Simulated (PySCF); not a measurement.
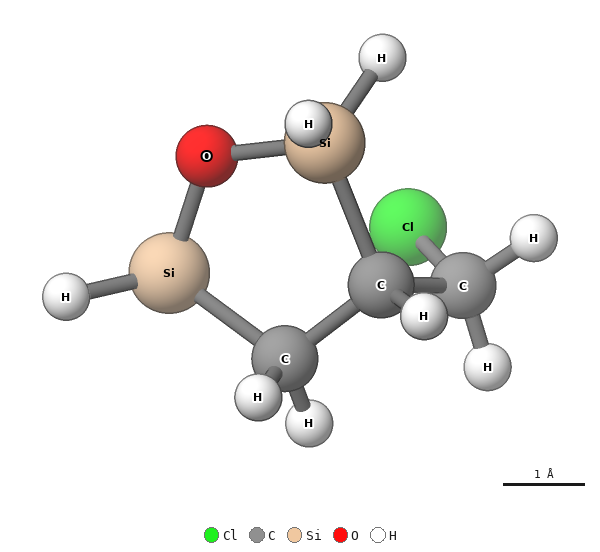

*The input geometry (ball-and-stick view, seen at a tilt).*

Bond lengths as drawn: C–C 1.52 to 1.54 Å, C–Cl 1.78 Å, C–H 1.09 to 1.10 Å, C–Si 1.91 to 1.93 Å, H–Si 1.45 to 1.46 Å and O–Si 1.63 to 1.65 Å.

**Excited-state calculation, with input and output: C3H9ClOSi2**

- system: C3H9ClOSi2
- method: TDDFT PBE0/def2-SVPD, vertical, gas phase, core orbitals frozen in the response (PySCF 2.14.0)

Some settings of this run were made unusual or wrong on purpose. The geometry comes from this level: GFN2-xTB.

**Input**
```
{"job": {"kind": "uv", "xc": "PBE0", "basis": "def2-SVPD", "nstates": 25, "ntriplets": 2, "tda": false, "grid": 0, "scf": {"guess": "random", "max_cycle": 77}}, "charge": 0, "multiplicity": 1}
Cl    -0.739901    -0.852669     2.093853
C     -1.595690    -0.791779     0.533627
C     -0.773933    -0.056685    -0.509309
C      0.516470    -0.827387    -0.849573
Si     1.968243    -0.081696     0.144702
O      1.312746     1.397665     0.446299
Si    -0.248489     1.694569     0.094991
H     -1.788305    -1.828544     0.248507
H     -2.542868    -0.283595     0.718510
H     -1.411555    -0.004979    -1.398502
H      0.726700    -0.707295    -1.914404
H      0.376527    -1.896601    -0.686109
H      2.252636    -0.718751     1.421896
H      3.148320     0.179193    -0.672562
H     -0.916689     2.124734     1.312894
H     -0.291811     2.662765    -0.996230
```

The first line tells a small driver script what to run in PySCF; the rest is the geometry in Å.

Hardware: 1 CPU thread, shared host.

Run as:
```bash
OMP_NUM_THREADS=1 python <driver script> task.json out
```

**Output**
```
start from random orthonormal orbitals
final grid: 14800 points
cycle   1  E = -1142.2077134023  dE = -8.176e+02  |g| = 9.573e+00  |ddm| = 7.106e+03
cycle   2  E = -981.3210161673  dE =  1.609e+02  |g| = 1.739e+01  |ddm| = 5.129e+02
cycle   3  E = -1189.8771361949  dE = -2.086e+02  |g| = 6.692e+00  |ddm| = 5.310e+02
cycle   4  E = -1204.3045341187  dE = -1.443e+01  |g| = 9.398e+00  |ddm| = 1.102e+02
cycle   5  E = -1228.4461571677  dE = -2.414e+01  |g| = 3.408e+00  |ddm| = 3.401e+01
cycle   6  E = -1221.9823923519  dE =  6.464e+00  |g| = 4.789e+00  |ddm| = 2.837e+01
cycle   7  E = -1232.6518628728  dE = -1.067e+01  |g| = 1.074e+00  |ddm| = 2.643e+01
cycle   8  E = -1232.7765559194  dE = -1.247e-01  |g| = 8.713e-01  |ddm| = 2.915e+00
cycle   9  E = -1232.9558587640  dE = -1.793e-01  |g| = 3.915e-01  |ddm| = 1.493e+00
cycle  10  E = -1232.9944476304  dE = -3.859e-02  |g| = 1.538e-01  |ddm| = 1.043e+00
cycle  11  E = -1233.0006809949  dE = -6.233e-03  |g| = 4.454e-02  |ddm| = 3.646e-01
cycle  12  E = -1233.0011774025  dE = -4.964e-04  |g| = 1.855e-02  |ddm| = 1.163e-01
cycle  13  E = -1233.0012600615  dE = -8.266e-05  |g| = 5.202e-03  |ddm| = 3.933e-02
cycle  14  E = -1233.0012665321  dE = -6.471e-06  |g| = 1.419e-03  |ddm| = 1.078e-02
cycle  15  E = -1233.0012669561  dE = -4.240e-07  |g| = 3.926e-04  |ddm| = 2.560e-03
cycle  16  E = -1233.0012669915  dE = -3.543e-08  |g| = 8.411e-05  |ddm| = 8.684e-04
cycle  17  E = -1233.0012669933  dE = -1.838e-09  |g| = 2.240e-05  |ddm| = 2.434e-04
cycle  18  E = -1233.0012669935  dE = -1.232e-10  |g| = 1.005e-05  |ddm| = 6.715e-05
converged SCF energy = -1233.0012669935

Static polarisability (au): isotropic 96.655, principal 91.460 98.032 100.472

Singlet excitations
state   eV       nm        f      main configurations
  1   7.0208    176.6   0.00360   H->L 0.88
  2   7.2021    172.2   0.00151   H-1->L 0.31, H->L+1 0.23, H-2->L 0.19
  3   7.2858    170.2   0.00464   H-1->L 0.37, H->L+1 0.24, H-2->L+1 0.08
  4   7.3705    168.2   0.00676   H-2->L+1 0.23, H-1->L+1 0.17, H->L+1 0.11
  5   7.4370    166.7   0.00413   H-2->L 0.43, H->L+1 0.20
  6   7.4664    166.1   0.00429   H->L+2 0.19, H->L+1 0.14, H-3->L+1 0.11
  7   7.5131    165.0   0.01613   H->L+2 0.55, H-2->L 0.13, H-2->L+1 0.10
  8   7.6455    162.2   0.01341   H-3->L 0.37, H-1->L+1 0.17, H->L+3 0.13
  9   7.7034    160.9   0.01290   H-2->L+2 0.27, H-2->L+1 0.19, H-1->L+2 0.12
 10   7.7526    159.9   0.00606   H-3->L 0.18, H-3->L+1 0.18, H-2->L+2 0.17
 11   7.7713    159.5   0.02982   H->L+3 0.30, H-1->L+1 0.26, H-1->L+2 0.22
 12   7.8045    158.9   0.04964   H-1->L+2 0.33, H->L+3 0.25, H-2->L+2 0.16
 13   7.9111    156.7   0.01295   H-2->L+3 0.51, H-2->L+2 0.13, H-4->L+1 0.09
 14   7.9385    156.2   0.00608   H-3->L+2 0.42, H-3->L+1 0.37
 15   8.0310    154.4   0.00323   H-1->L+3 0.57, H-3->L+2 0.15
 16   8.0798    153.4   0.00580   H-4->L 0.84
 17   8.1814    151.5   0.00139   H-3->L+3 0.47, H-3->L+2 0.17, H-4->L+1 0.12
 18   8.2475    150.3   0.01649   H-4->L+1 0.55, H-3->L+3 0.23, H-2->L+3 0.09
 19   8.3141    149.1   0.00457   H-4->L+2 0.55, H->L+5 0.09
 20   8.3676    148.2   0.07400   H->L+5 0.31, H->L+4 0.25, H->L+7 0.12
 21   8.4594    146.6   0.04305   H->L+4 0.53, H->L+5 0.21
 22   8.5802    144.5   0.00592   H-4->L+3 0.58, H-1->L+4 0.12
 23   8.6219    143.8   0.05779   H-1->L+4 0.43, H->L+4 0.10, H->L+6 0.10
 24   8.6411    143.5   0.03383   H->L+6 0.35, H->L+5 0.14, H-1->L+5 0.11
 25   8.6497    143.3   0.00424   H-1->L+5 0.29, H->L+7 0.20, H-1->L+6 0.13

Triplet excitations (Tamm-Dancoff, eV): 6.6874 6.7184
```

**Outcome**

- outcome: converged
- total energy: −1233.001267 hartree
- HOMO: −8.15 eV
- LUMO: 0.16 eV
- dipole moment: 2.87 D
- mean polarisability: 96.66 a.u.
- lowest singlet excitation: 7.02 eV
- wall time: 53 s
- peak memory: 0.94 GiB

**What went wrong**

Some settings of this run were drawn to be unusual or wrong; see grid = 0. It converged; results that depend on the unusual settings are not reference values.

Hardware: one thread of Arm Neoverse V2. The machine was shared with other jobs.
